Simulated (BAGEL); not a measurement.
**PBE0/def2-SVP (density fitting with qzvpp-jkfit) run of C4H3B (SMILES C#CBC#C)**

What is the energy change on altering one bond length of C4H3B at PBE0/def2-SVP (density fitting with qzvpp-jkfit)? 

Program for the calculation: BAGEL 1.2.2.

2 further runs of the same task are left out: 2 that didn't finish.

## Step 1: The molecule

C4H3B: 8 atoms, total charge 0, spin state singlet. SMILES: `C#CBC#C`. Geometry: relaxed at GFN2-xTB.

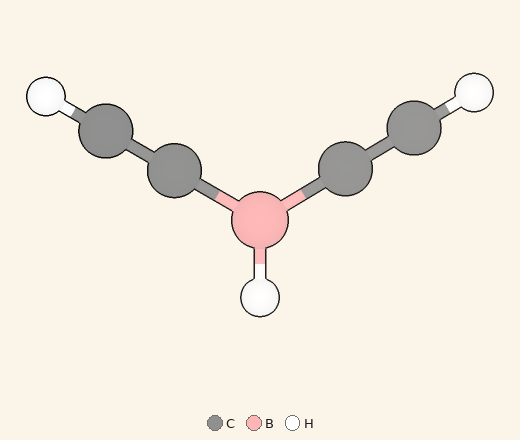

The structure, seen from a chosen angle (carbon grey, boron pink, hydrogen white).

## Step 2: A single-point energy at PBE0/def2-SVP (density fitting with qzvpp-jkfit)

calc.json reads:

```json
{ "bagel": [

{
  "title": "molecule",
  "basis": "svp",
  "df_basis": "qzvpp-jkfit",
  "angstrom": "true",
  "geometry": [
    { "atom": "C", "xyz": [    0.041030,    1.945390,    1.388390 ] },
    { "atom": "C", "xyz": [    0.393200,    0.985860,    0.748600 ] },
    { "atom": "B", "xyz": [    0.837240,   -0.212670,   -0.044780 ] },
    { "atom": "C", "xyz": [   -0.199060,   -1.034970,   -0.761400 ] },
    { "atom": "C", "xyz": [   -1.028900,   -1.694440,   -1.336390 ] },
    { "atom": "H", "xyz": [   -0.263480,    2.783230,    1.947260 ] },
    { "atom": "H", "xyz": [    1.971960,   -0.502160,   -0.102500 ] },
    { "atom": "H", "xyz": [   -1.751990,   -2.270240,   -1.839170 ] }
  ]
},
{
  "title": "ks",
  "xc_func": "pbe0"
},
{
  "title": "print",
  "file": "orbitals.molden",
  "orbitals": "true"
}

]}
```

Launch:

```sh
$ BAGEL_NUM_THREADS=1 BAGEL calc.json > calc.out
```

The program printed:

```text
* using 1 threads per process

  ===============================================================
  ===============================================================

  *** Geometry ***

  { "atom" : "C", "xyz" : [      0.077535,      3.676254,      2.623677 ] },
  { "atom" : "C", "xyz" : [      0.743040,      1.863005,      1.414649 ] },
  { "atom" : "B", "xyz" : [      1.582154,     -0.401888,     -0.084622 ] },
  { "atom" : "C", "xyz" : [     -0.376169,     -1.955810,     -1.438837 ] },
  { "atom" : "C", "xyz" : [     -1.944339,     -3.202028,     -2.525411 ] },
  { "atom" : "H", "xyz" : [     -0.497905,      5.259542,      3.679788 ] },
  { "atom" : "H", "xyz" : [      3.726464,     -0.948945,     -0.193697 ] },
  { "atom" : "H", "xyz" : [     -3.310781,     -4.290132,     -3.475528 ] },

  Number of auxiliary basis functions:      429

  Since a DF basis is specified, we compute 2- and 3-index integrals:
    o Being stored without compression. Storage requirement is 0.025 GB

  Number of basis functions:       85
  Number of electrons      :       32

    * METHOD: MOLECULE                             0.15

  *** Kohn-Sham DFT ***

    * Removing 12965 points whose weight is below 1.00e-10
    * Grid points: 106283

  === Nuclear Repulsion ===
   106.0738963679

       - DIIS with orbital gradients will be used.

  === KS iteration (pbe0 / svp) ===
      0       -150.10230918          0.11073771           0.24
      1       -152.41857471          0.15512908           0.23
      2       -153.52818333          0.13457850           0.23
      3       -173.48102142          0.08980640           0.23
      4       -178.23161563          0.02594459           0.23
      5       -178.00667706          0.03591601           0.23
      6       -178.01236015          0.03577050           0.23
      7       -178.51831532          0.01214579           0.23
      8       -178.57276889          0.00253138           0.23
      9       -178.57537713          0.00060359           0.23
     10       -178.57553201          0.00025486           0.23
     11       -178.57553248          0.00025107           0.23
     12       -178.57555989          0.00000687           0.23
     13       -178.57555991          0.00000183           0.23
     14       -178.57555991          0.00000051           0.23
     15       -178.57555991          0.00000074           0.23
     16       -178.57555991          0.00000009           0.23
     17       -178.57555991          0.00000003           0.23
     18       -178.57555991          0.00000001           0.23
     19       -178.57555991          0.00000001           0.23
    * SCF iteration converged.

    * Permanent dipole moment:
           (    0.358889,    -0.091933,    -0.019881) a.u.

    * METHOD: KS                                   5.10

    * METHOD: PRINT                                0.01

  ===============================================================
```

Wall time 5.7 s (1 thread of Arm Neoverse V2, shared host); peak memory 0.41 GiB.

## Step 3: The distorted shape

input.json reads:

```json
{ "bagel" : [

{
  "title" : "molecule",
  "basis" : "svp",
  "df_basis" : "qzvpp-jkfit",
  "angstrom" : "true",
  "geometry" : [
    { "atom" : "C", "xyz" : [       0.193274,       1.526500,       1.108975 ] },
    { "atom" : "C", "xyz" : [       0.545444,       0.566970,       0.469185 ] },
    { "atom" : "B", "xyz" : [       0.989484,      -0.631560,      -0.324195 ] },
    { "atom" : "C", "xyz" : [      -0.046816,      -1.453860,      -1.040815 ] },
    { "atom" : "C", "xyz" : [      -0.876656,      -2.113330,      -1.615805 ] },
    { "atom" : "H", "xyz" : [      -0.263480,       2.783230,       1.947260 ] },
    { "atom" : "H", "xyz" : [       2.124204,      -0.921050,      -0.381915 ] },
    { "atom" : "H", "xyz" : [      -1.599746,      -2.689130,      -2.118585 ] }
  ]
},

{ "title" : "ks", "xc_func" : "pbe0" },

{ "title" : "print", "file" : "orbitals.molden", "orbitals" : "true" }

]}
```

Launch:

```sh
$ BAGEL_NUM_THREADS=1 BAGEL input.json > input.out
```

The program printed:

```text
* using 1 threads per process

  ===============================================================
  ===============================================================

  *** Geometry ***

  { "atom" : "C", "xyz" : [      0.365235,      2.884667,      2.095659 ] },
  { "atom" : "C", "xyz" : [      1.030740,      1.071418,      0.886631 ] },
  { "atom" : "B", "xyz" : [      1.869854,     -1.193475,     -0.612640 ] },
  { "atom" : "C", "xyz" : [     -0.088469,     -2.747397,     -1.966855 ] },
  { "atom" : "C", "xyz" : [     -1.656640,     -3.993615,     -3.053429 ] },
  { "atom" : "H", "xyz" : [     -0.497905,      5.259542,      3.679788 ] },
  { "atom" : "H", "xyz" : [      4.014164,     -1.740532,     -0.721715 ] },
  { "atom" : "H", "xyz" : [     -3.023082,     -5.081719,     -4.003545 ] },

  Number of auxiliary basis functions:      429

  Since a DF basis is specified, we compute 2- and 3-index integrals:
    o Being stored without compression. Storage requirement is 0.025 GB

  Number of basis functions:       85
  Number of electrons      :       32

    * METHOD: MOLECULE                             0.15

  *** Kohn-Sham DFT ***

    * Removing 12481 points whose weight is below 1.00e-10
    * Grid points: 106767

  === Nuclear Repulsion ===
   104.5873894840

       - DIIS with orbital gradients will be used.

  === KS iteration (pbe0 / svp) ===
      0       -150.43553833          0.10917844           0.24
      1       -152.16802766          0.14086990           0.23
      2       -154.07333599          0.13344319           0.23
      3       -174.51787828          0.08162946           0.23
      4       -178.16854178          0.02338462           0.23
      5       -178.16934793          0.02647820           0.23
      6       -178.23873466          0.02426468           0.23
      7       -178.39896949          0.01503824           0.23
      8       -178.48781318          0.00314739           0.23
      9       -178.49183081          0.00125476           0.23
     10       -178.49247380          0.00049836           0.23
     11       -178.49257395          0.00022044           0.23
     12       -178.49259559          0.00003371           0.23
     13       -178.49259616          0.00000909           0.23
     14       -178.49259610          0.00001525           0.23
     15       -178.49259619          0.00000110           0.23
     16       -178.49259619          0.00000038           0.23
     17       -178.49259619          0.00000021           0.23
     18       -178.49259619          0.00000007           0.23
     19       -178.49259619          0.00000004           0.23
     20       -178.49259619          0.00000001           0.23
     21       -178.49259619          0.00000001           0.23
    * SCF iteration converged.

    * Permanent dipole moment:
           (    0.418078,    -0.280415,    -0.146725) a.u.

    * METHOD: KS                                   5.62

    * METHOD: PRINT                                0.01

  ===============================================================
```

Wall time 6 s (1 thread of Arm Neoverse V2, shared host); peak memory 0.41 GiB.

## Step 4: Results

Level: PBE0/def2-SVP (density fitting with qzvpp-jkfit).

| quantity | value |
| --- | --- |
| first shape: total energy | -178.57556 Eh |
| first shape: dipole moment | 0.94 D |
| first shape: HOMO energy | -8.18 eV |
| first shape: LUMO energy | -2.58 eV |
| first shape: HOMO–LUMO gap | 5.60 eV |
| distorted shape: total energy | -178.49260 Eh |
| distorted shape: dipole moment | 1.33 D |
| distorted shape: HOMO energy | -8.10 eV |
| distorted shape: LUMO energy | -2.49 eV |
| distorted shape: HOMO–LUMO gap | 5.61 eV |
| energy change with the C1–H6 bond stretched from 1.052 to 1.578 Å | 2.258 eV |

What this shows: With the C1–H6 bond stretched from 1.052 to 1.578 Å the energy rises by 2.26 eV (218 kJ/mol). The first shape isn't relaxed at this level, so the change isn't measured from a minimum.
